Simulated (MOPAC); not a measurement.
# C3H5B− (SMILES B[C-]1[CH]C1): PM6-D3H4X (COSMO chloroform)

Aim: the energy difference between two shapes of C3H5B− at PM6-D3H4X (COSMO chloroform), from 2 runs. 

The calculation is run with MOPAC 23.2.5.

3 further runs of the same task are left out: 2 that didn't finish, 1 set aside as unsound or not needed.

## (1) The structure to begin with

The species is C3H5B− (9 atoms), meant as a doublet with charge -1. As SMILES, `B[C-]1[CH]C1`. The shape is that of a GFN2-xTB optimisation.

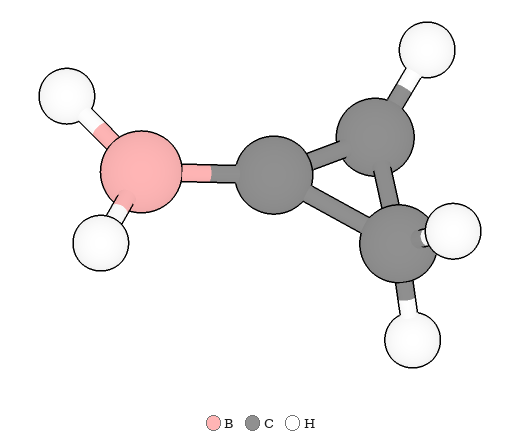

The structure, seen from a chosen angle (boron pink, carbon grey, hydrogen white).

## (2) Energy and forces at PM6-D3H4X (COSMO chloroform)

File job.mop:

```
PM6-D3H4X DISP DAMP=1.0 CHARGE=-1 EPS=4.71 RHF 1SCF ++
PL PULAY ITRY=80 GRADIENTS SYMMETRY DOUBLET AUX(PRECISION=9) THREADS=1
job C3H5B
B[C-]1[CH]C1
B     -1.021830     1.248840     0.353800
C     -0.036140     0.261770    -0.080600
C      1.091680    -0.149420    -0.770080
C      0.311630    -1.206740    -0.068920
H     -0.913170     2.416570     0.072240
H     -1.976950     0.948080     1.029160
H      2.148100     0.081960    -0.743430
H     -0.258960    -1.932450    -0.665380
H      0.655640    -1.668610     0.873220
```

Started as:

```sh
mopac job.mop
```

job.out:

```text
MOPAC v23.2.5
PM6-D3H4X CALCULATION RESULTS

 *  PM6-D3H4   - CORRECT DISPERSION AND HYDROGEN BOND TERMS USING THE D3H4 METHOD
 *  DOUBLET    - SPIN STATE DEFINED AS A DOUBLET
 *  RHF        - RESTRICTED HARTREE-FOCK CALCULATION
 *  SYMMETRY   - SYMMETRY CONDITIONS TO BE IMPOSED
 *
 *
 *
 *                 CHARGE ON SYSTEM = -1
 *
 *
 *
 *  EPS=4.71   - USE COSMO IMPLICIT SOLVATION MODEL
 *  PULAY      - PULAY'S METHOD TO BE USED IN SCF
 *  1SCF       - DO 1 SCF AND THEN STOP
 *  THREADS=1  - MULTI-THREADING NOT USED
 *  ITRY=      - DO A MAXIMUM OF    80 ITERATIONS FOR SCF
 *  DAMP=      - DAMP SCF OSCILLATIONS USING DAMP=  1.00
 *  AUX        - OUTPUT AUXILIARY INFORMATION
 *  GRADIENTS  - ALL GRADIENTS TO BE PRINTED
 *  DISP       - PRINT DISPERSION AND HYDROGEN BOND ENERGIES
 *  PL         - MONITOR CONVERGENCE IN DENSITY MATRIX

                    PARAMETER DEPENDENCE DATA

        REFERENCE ATOM      FUNCTION NO.    DEPENDENT ATOM(S)

             DESCRIPTIONS OF THE FUNCTIONS USED

PM6-D3H4X DISP DAMP=1.0 CHARGE=-1 EPS=4.71 RHF 1SCF PL PULAY ITRY=80 GRADIENTS SYMMETRY DOUBLET AUX(PRECISION=9) THREADS=1
 job C3H5B
 B[C-]1[CH]C1
   ATOM   CHEMICAL          X               Y               Z
  NUMBER   SYMBOL      (ANGSTROMS)     (ANGSTROMS)     (ANGSTROMS)

     1       B         -1.02183000  *   1.24884000  *   0.35380000  *
     2       C         -0.03614000  *   0.26177000  *  -0.08060000  *
     3       C          1.09168000  *  -0.14942000  *  -0.77008000  *
     4       C          0.31163000  *  -1.20674000  *  -0.06892000  *
     5       H         -0.91317000  *   2.41657000  *   0.07224000  *
     6       H         -1.97695000  *   0.94808000  *   1.02916000  *
     7       H          2.14810000  *   0.08196000  *  -0.74343000  *
     8       H         -0.25896000  *  -1.93245000  *  -0.66538000  *
     9       H          0.65564000  *  -1.66861000  *   0.87322000  *

          CARTESIAN COORDINATES

    NO.       ATOM           X           Y           Z

     1         B         -1.0218      1.2488      0.3538
     2         C         -0.0361      0.2618     -0.0806
     3         C          1.0917     -0.1494     -0.7701
     4         C          0.3116     -1.2067     -0.0689
     5         H         -0.9132      2.4166      0.0722
     6         H         -1.9769      0.9481      1.0292
     7         H          2.1481      0.0820     -0.7434
     8         H         -0.2590     -1.9325     -0.6654
     9         H          0.6556     -1.6686      0.8732

           Empirical Formula: C3 H5 B  =     9 atoms

      MOLECULAR POINT GROUP   :   C1

 DOUBLET STATE CALCULATION

      THERE ARE   10 DOUBLY FILLED LEVELS

      RHF CALCULATION, NO. OF DOUBLY OCCUPIED LEVELS = 10

                       NO. OF SINGLY OCCUPIED LEVELS =    1
 ITERATION   1 PLS= 0.100E+01 0.000E+00 ENERGY     3540.995819 DELTAE 3440.9958195
 ITERATION   2 PLS= 0.731E+00 0.000E+00 ENERGY      112.540828 DELTAE-3428.4549918
 ITERATION   3 PLS= 0.530E-01 0.000E+00 ENERGY      104.700915 DELTAE   -7.8399125
 ITERATION   4 PLS= 0.355E-01 0.000E+00 ENERGY       92.127977 DELTAE  -12.5729378
 ITERATION   5 PLS= 0.639E-03 0.000E+00 ENERGY       98.652015 DELTAE    6.5240373
 ITERATION   6 PLS= 0.130E-03 0.000E+00 ENERGY       98.438491 DELTAE   -0.2135232
 ITERATION   7 PLS= 0.266E-04 0.000E+00 ENERGY       98.374032 DELTAE   -0.0644598
 ITERATION   8 PLS= 0.339E-05 0.000E+00 ENERGY       98.367138 DELTAE   -0.0068939
 ITERATION   9 PLS= 0.957E-07 0.000E+00 ENERGY       98.367032 DELTAE   -0.0001059
 ITERATION  10 PLS= 0.664E-08 0.000E+00 ENERGY       98.367020 DELTAE   -0.0000117
 ITERATION  11 PLS= 0.793E-09 0.000E+00 ENERGY       98.367019 DELTAE   -0.0000013
                           AFTER MECI, ENERGY      59.4776792
 ITERATION   1 PLS= 0.475E-10 0.000E+00 ENERGY       51.411360 DELTAE  -48.5886403
 ITERATION   2 PLS= 0.275E-01 0.000E+00 ENERGY       50.830125 DELTAE   -0.5812342
 ITERATION   3 PLS= 0.113E-03 0.000E+00 ENERGY       50.707278 DELTAE   -0.1228473
 ITERATION   4 PLS= 0.335E-04 0.000E+00 ENERGY       50.654596 DELTAE   -0.0526821
 ITERATION   5 PLS= 0.229E-05 0.000E+00 ENERGY       50.650533 DELTAE   -0.0040636
 ITERATION   6 PLS= 0.251E-06 0.000E+00 ENERGY       50.649994 DELTAE   -0.0005389
 ITERATION   7 PLS= 0.139E-07 0.000E+00 ENERGY       50.649966 DELTAE   -0.0000280
 ITERATION   8 PLS= 0.719E-09 0.000E+00 ENERGY       50.649964 DELTAE   -0.0000015
                           AFTER MECI, ENERGY      11.9643720

 -------------------------------------------------------------------------------
 PM6-D3H4X DISP DAMP=1.0 CHARGE=-1 EPS=4.71 RHF 1SCF PL PULAY ITRY=80 GRADIENTS SYMMETRY DOUBLET AUX(PRECISION=9) THREADS=1
 job C3H5B
 B[C-]1[CH]C1

     1SCF WAS SPECIFIED, SO BFGS WAS NOT USED
     SCF FIELD WAS ACHIEVED

                              PM6-D3H4X CALCULATION

          FINAL HEAT OF FORMATION =         11.96437 KCAL/MOL =      50.05893 KJ/MOL

          TOTAL ENERGY            =     -11307.62039 KCAL/MOL = ELECTRONIC ENERGY + CORE-CORE REPULSION + SOLVATION ENERGY
          ENERGY OF ATOMS         =      11317.86277 KCAL/MOL
                              SUM =         10.24238 KCAL/MOL
          DISPERSION ENERGY       =         -0.49218 KCAL/MOL
          H - H CORRECTION ENERGY =          2.21417 KCAL/MOL
                              SUM =         11.96437 KCAL/MOL = FINAL HEAT OF FORMATION

          VAN DER WAALS AREA      =        105.49 SQUARE ANGSTROMS

          TOTAL ENERGY            =       -490.34483 EV
          ELECTRONIC ENERGY       =       -834.82508 EV
          CORE-CORE REPULSION     =        344.48025 EV

          DIELECTRIC ENERGY       =       -759.23733 EV
          COSMO AREA              =        105.49 SQUARE ANGSTROMS
          COSMO VOLUME            =         88.26 CUBIC ANGSTROMS

          GRADIENT NORM           =         74.13016          =       24.71005 PER ATOM
          IONIZATION POTENTIAL    =          5.871299 EV          STATE:   1 DOUBLET A
          HOMO (SOMO) LUMO (EV)   =       -7.976 ( -2.516)  3.090
          NO. OF FILLED LEVELS    =         10
          AND NO. OF OPEN LEVELS  =          1
          MOLECULAR WEIGHT        =         51.8825         POINT GROUP:  C1

          MOLECULAR DIMENSIONS (Angstroms)

            Atom       Atom       Distance
            H     7    H     6     4.57256
            H     5    H     8     4.12266
            H     5    H     9     1.73465

          SCF CALCULATIONS        =          2

          WALL-CLOCK TIME         =      0.012 SECONDS
          COMPUTATION TIME        =      0.013 SECONDS

          LARGEST ATOMIC GRADIENTS

          Atom     Label                     Cartesian Gradients           Cartesian Coordinates       |Gradient|
                                           X          Y          Z        X          Y          Z

             3       C                 -13.112    -23.367    -45.523    1.09168   -0.14942   -0.77008     52.823
             7       H                  22.225      3.110     19.339    2.14810    0.08196   -0.74343     29.625
             4       C                  11.684     22.621     -4.401    0.31163   -1.20674   -0.06892     25.837
             2       C                  -7.945     -0.888     19.855   -0.03614    0.26177   -0.08060     21.404
             6       H                 -14.128      2.233      8.348   -1.97695    0.94808    1.02916     16.562
             5       H                  -3.608     14.755      0.419   -0.91317    2.41657    0.07224     15.195
             1       B                   5.851     -6.197     -3.613   -1.02183    1.24884    0.35380      9.256
             9       H                  -1.104     -6.006      5.851    0.65564   -1.66861    0.87322      8.457
             8       H                   0.138     -6.261     -0.276   -0.25896   -1.93245   -0.66538      6.269

       FINAL  POINT  AND  DERIVATIVES

   PARAMETER     ATOM    TYPE            VALUE        GRADIENT
      1          1  B    CARTESIAN X    -1.021830      5.850921  KCAL/ANGSTROM
      2          1  B    CARTESIAN Y     1.248840     -6.196530  KCAL/ANGSTROM
      3          1  B    CARTESIAN Z     0.353800     -3.612788  KCAL/ANGSTROM
      4          2  C    CARTESIAN X    -0.036140     -7.945406  KCAL/ANGSTROM
      5          2  C    CARTESIAN Y     0.261770     -0.888421  KCAL/ANGSTROM
      6          2  C    CARTESIAN Z    -0.080600     19.854909  KCAL/ANGSTROM
      7          3  C    CARTESIAN X     1.091680    -13.111576  KCAL/ANGSTROM
      8          3  C    CARTESIAN Y    -0.149420    -23.366949  KCAL/ANGSTROM
      9          3  C    CARTESIAN Z    -0.770080    -45.522962  KCAL/ANGSTROM
     10          4  C    CARTESIAN X     0.311630     11.683521  KCAL/ANGSTROM
     11          4  C    CARTESIAN Y    -1.206740     22.620719  KCAL/ANGSTROM
     12          4  C    CARTESIAN Z    -0.068920     -4.400658  KCAL/ANGSTROM
     13          5  H    CARTESIAN X    -0.913170     -3.608336  KCAL/ANGSTROM
     14          5  H    CARTESIAN Y     2.416570     14.754767  KCAL/ANGSTROM
     15          5  H    CARTESIAN Z     0.072240      0.419339  KCAL/ANGSTROM
     16          6  H    CARTESIAN X    -1.976950    -14.128363  KCAL/ANGSTROM
     17          6  H    CARTESIAN Y     0.948080      2.233146  KCAL/ANGSTROM
     18          6  H    CARTESIAN Z     1.029160      8.348331  KCAL/ANGSTROM
     19          7  H    CARTESIAN X     2.148100     22.225129  KCAL/ANGSTROM
     20          7  H    CARTESIAN Y     0.081960      3.109942  KCAL/ANGSTROM
     21          7  H    CARTESIAN Z    -0.743430     19.338933  KCAL/ANGSTROM
     22          8  H    CARTESIAN X    -0.258960      0.138300  KCAL/ANGSTROM
     23          8  H    CARTESIAN Y    -1.932450     -6.261005  KCAL/ANGSTROM
     24          8  H    CARTESIAN Z    -0.665380     -0.275916  KCAL/ANGSTROM
     25          9  H    CARTESIAN X     0.655640     -1.104154  KCAL/ANGSTROM
     26          9  H    CARTESIAN Y    -1.668610     -6.005586  KCAL/ANGSTROM
     27          9  H    CARTESIAN Z     0.873220      5.850783  KCAL/ANGSTROM

   ATOM   CHEMICAL          X               Y               Z
  NUMBER   SYMBOL      (ANGSTROMS)     (ANGSTROMS)     (ANGSTROMS)

     1       B         -1.02183000  *   1.24884000  *   0.35380000  *
     2       C         -0.03614000  *   0.26177000  *  -0.08060000  *
     3       C          1.09168000  *  -0.14942000  *  -0.77008000  *
     4       C          0.31163000  *  -1.20674000  *  -0.06892000  *
     5       H         -0.91317000  *   2.41657000  *   0.07224000  *
     6       H         -1.97695000  *   0.94808000  *   1.02916000  *
     7       H          2.14810000  *   0.08196000  *  -0.74343000  *
     8       H         -0.25896000  *  -1.93245000  *  -0.66538000  *
     9       H          0.65564000  *  -1.66861000  *   0.87322000  *

                             CARTESIAN COORDINATES

   1    B       -1.021830000     1.248840000     0.353800000
   2    C       -0.036140000     0.261770000    -0.080600000
   3    C        1.091680000    -0.149420000    -0.770080000
   4    C        0.311630000    -1.206740000    -0.068920000
   5    H       -0.913170000     2.416570000     0.072240000
   6    H       -1.976950000     0.948080000     1.029160000
   7    H        2.148100000     0.081960000    -0.743430000
   8    H       -0.258960000    -1.932450000    -0.665380000
   9    H        0.655640000    -1.668610000     0.873220000

           Empirical Formula: C3 H5 B  =     9 atoms

      MOLECULAR POINT GROUP   :   C1

                  EIGENVALUES
 -27.57647 -19.20687 -18.13307 -15.14773 -13.36609 -12.24272 -11.27126  -9.69104
  -8.88737  -7.97650  -2.51617   3.08987   4.62421   4.73038   6.17516   6.65943
   7.11647   7.23336   7.49072   7.68724   7.92197

              NET ATOMIC CHARGES AND DIPOLE CONTRIBUTIONS

  ATOM NO.   TYPE          CHARGE      No. of ELECS.   s-Pop       p-Pop
    1          B          -0.966018        3.9660     1.17981     2.78621
    2          C           0.134243        3.8658     1.10037     2.76539
    3          C          -0.437831        4.4378     1.15340     3.28443
    4          C          -0.437329        4.4373     1.07613     3.36119
    5          H           0.134487        0.8655     0.86551
    6          H           0.135077        0.8649     0.86492
    7          H           0.164585        0.8354     0.83542
    8          H           0.140222        0.8598     0.85978
    9          H           0.132564        0.8674     0.86744
 DIPOLE           X         Y         Z       TOTAL
 POINT-CHG.     2.302    -2.881    -0.310     3.701
 HYBRID         0.376    -0.534     0.336     0.734
 SUM            2.678    -3.415     0.025     4.340

          ATOMIC ORBITAL ELECTRON POPULATIONS

     Atom    s        px        py        pz
    1  B   1.17981   0.92273   0.99257   0.87091
    2  C   1.10037   0.97481   0.89990   0.89068
    3  C   1.15340   1.04799   1.04877   1.18767
    4  C   1.07613   1.20512   1.02138   1.13469
    5  H   0.86551
    6  H   0.86492
    7  H   0.83542
    8  H   0.85978
    9  H   0.86744

 *                    *
 * JOB ENDED NORMALLY *
 *                    *

 TOTAL JOB TIME:             0.02 SECONDS

 == MOPAC DONE ==
```

Run time: 0.04 s. Hardware: 1 thread of Intel Xeon 6975P-C (Granite Rapids), shared host.

(Part 1 of 2 ends here.)
